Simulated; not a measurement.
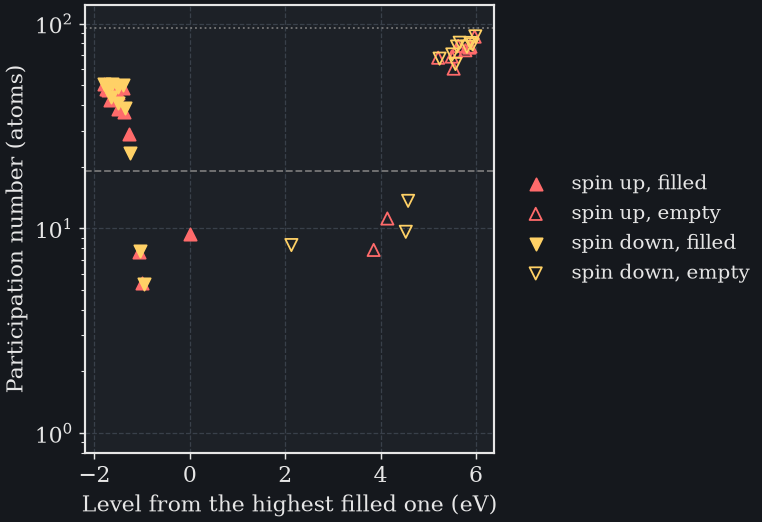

Levels near the gap of a 95-atom cell against the number of atoms over which each spreads (dotted: all atoms; dashed: a fifth of them). Host AlN with Ca on a site of Al and a vacancy of N.

System: Al47N47Ca (defect cell), 95 atoms in the cell, cell charge +1 e.

DFT, HSE06, PAW, plane waves, one k point, (0.25, 0.25, 0.25), 420 eV cutoff, Fermi-Dirac smearing of 0.01 eV.

Q: Which of these levels are localised (under the dashed line)?

A: 10 of the 48 levels shown spread over less than a fifth of the cell; the most localised are −1.06 eV (spin up, filled, over about 8 atoms, mostly N), −1.04 eV (spin down, filled, over about 8 atoms, mostly N), −0.99 eV (spin up, filled, over about 5 atoms, mostly N), −0.97 eV (spin down, filled, over about 5 atoms, mostly N), 2.13 eV (spin down, empty, over about 8 atoms, mostly Al) and 3.85 eV (spin up, empty, over about 8 atoms, mostly Al).

Q: What is the spin state?

A: The cell's moment is 1.0 μB.

One k point in a finite cell, so levels carry errors of tenths of an eV.

The HSE06 single point behind this (95 atoms in its input) took 16 min of wall time on 7 threads of Arm Neoverse V2. Command: `dft run in.yaml --threads 7 --pin off --max-ram 13300MiB --runs-dir r --events-out ev --progress --plain`. The host was shared, so the time is rough. The program was a development build.
